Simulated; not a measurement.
CH3Al2Br (SMILES [Al][CH2][AlH][Br])

The calculation's input:

```
basis:
  gaussian:
    orbitals: def2-TZVPD
crystal:
  periodic: [false, false, false]
  atoms:
    - {symbol: C, position_ang: [-1.113342, 0.960661, -1.057874]}
    - {symbol: Al, position_ang: [-2.106541, 1.372093, -2.648320]}
    - {symbol: Al, position_ang: [0.211692, 2.233944, -0.282712]}
    - {symbol: Br, position_ang: [-3.809799, 2.866655, -2.460421]}
    - {symbol: H, position_ang: [-1.781683, 0.857779, -4.109337]}
    - {symbol: H, position_ang: [-0.581386, -0.004296, -1.184587]}
    - {symbol: H, position_ang: [-1.836579, 0.854543, -0.221068]}
hamiltonian:
  xc: pbe0
output: {forces: true, orbitals: {seedname: orbitals}}
```

Command:

```sh
dft run input.yaml --threads 1 --pin off --max-ram 2610MiB --events-out events.jsonl --progress --plain --runs-dir runs
```

Geometry: PBE0-D3(BJ)/def2-SVP.

The calculation used isolated molecule in a Gaussian basis; Kohn-Sham density functional theory, functional PBE0.

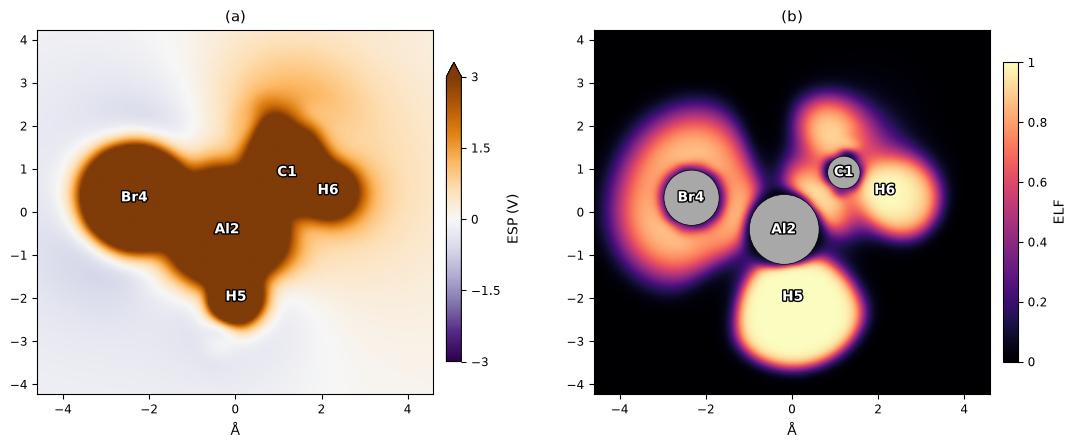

Figure 1. (a) electrostatic potential; (b) ELF on the plane of atoms Br4, Al2 and H5. Grey discs cover the atomic cores in the ELF map.

What does the map show?

- The section cuts through C, Al, Br and H sites.
- C–Al (1.92 Å): the ELF peaks at about 0.90 between the atoms, as expected for a polar covalent bond.
- Al–Br (2.27 Å): the ELF peaks at about 0.85 in the valence shell of Br, 1.1 Å from its nucleus, and is about 0.85 at the midpoint.
- C–H (1.11 Å): the ELF climbs to about 1 towards the hydrogen, as it does in any bond to H; an ordinary covalent bond to hydrogen.
- Al–H (1.58 Å): the ELF climbs to about 1 towards the hydrogen.
- The ELF also peaks beside Br4, away from the bonds: lone-pair regions.
- In this plane, outside the dense part of the molecule, the potential is most negative (−0.6 V) near Br4.

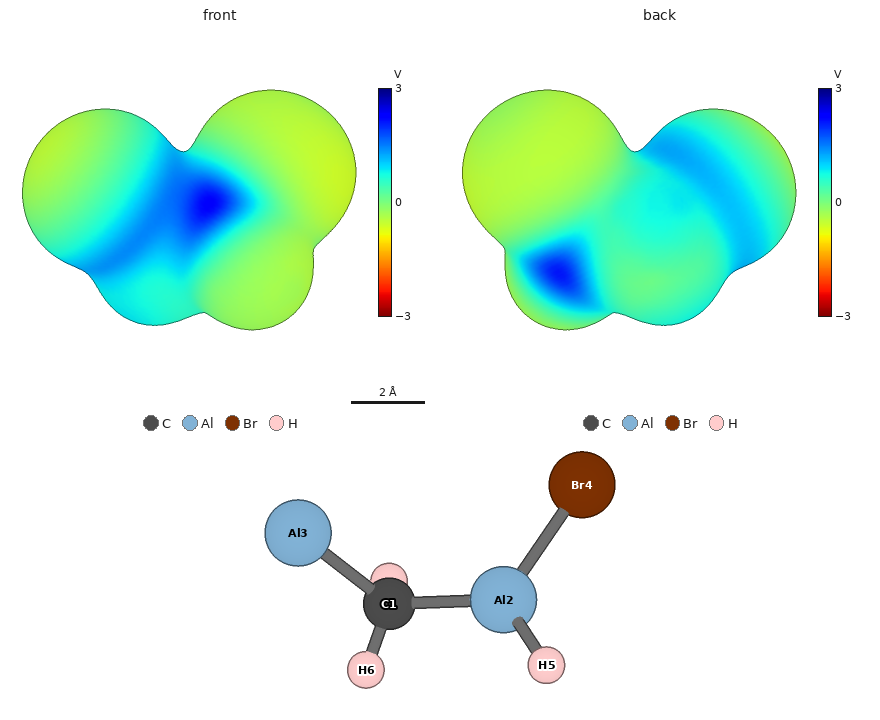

Figure 2. The electrostatic potential painted on the density surface at 0.001 e/bohr³, seen from the front and from behind; the colour scale runs from red (negative) to blue (positive). The bare structure is drawn below in the same view.

Which sites attract a positive test charge, and which a negative one?

A positive charge is drawn to the negative regions and a negative charge to the positive ones. The most negative region (about −0.6 V, or −14 kcal/mol for a unit charge) lies over Br4, the most positive (about +2.1 V, or +48 kcal/mol for a unit charge) over Al2.

How polar is the molecule by this calculation?

Its dipole moment is 2.21 D.

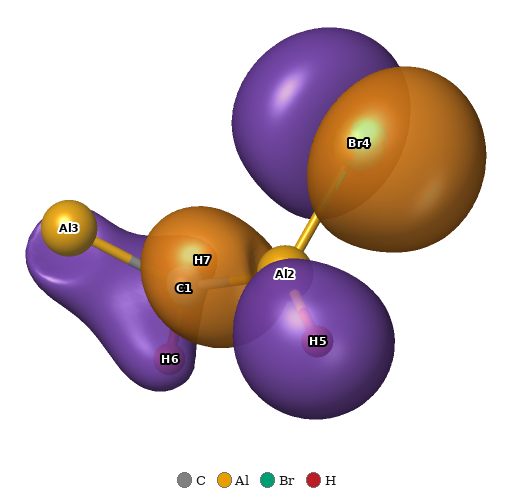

Figure 3. The HOMO−1 at ±0.06 Å⁻³ᐟ² (orange and purple are the two phases), seen at a tilt.

Where does this orbital lie, and at what energy?

By Hirshfeld shares it lies mainly on Br4 (about 60 %), Al2 (about 10 %), H5 (about 10 %) and C1 (about 10 %). Its energy is −8.09 eV.

Run time: the run behind this (7 atoms in its input) took 8.4 s of wall time on one thread of Intel Xeon 6975P-C (Granite Rapids). The host was shared with other jobs. The program was a development build.
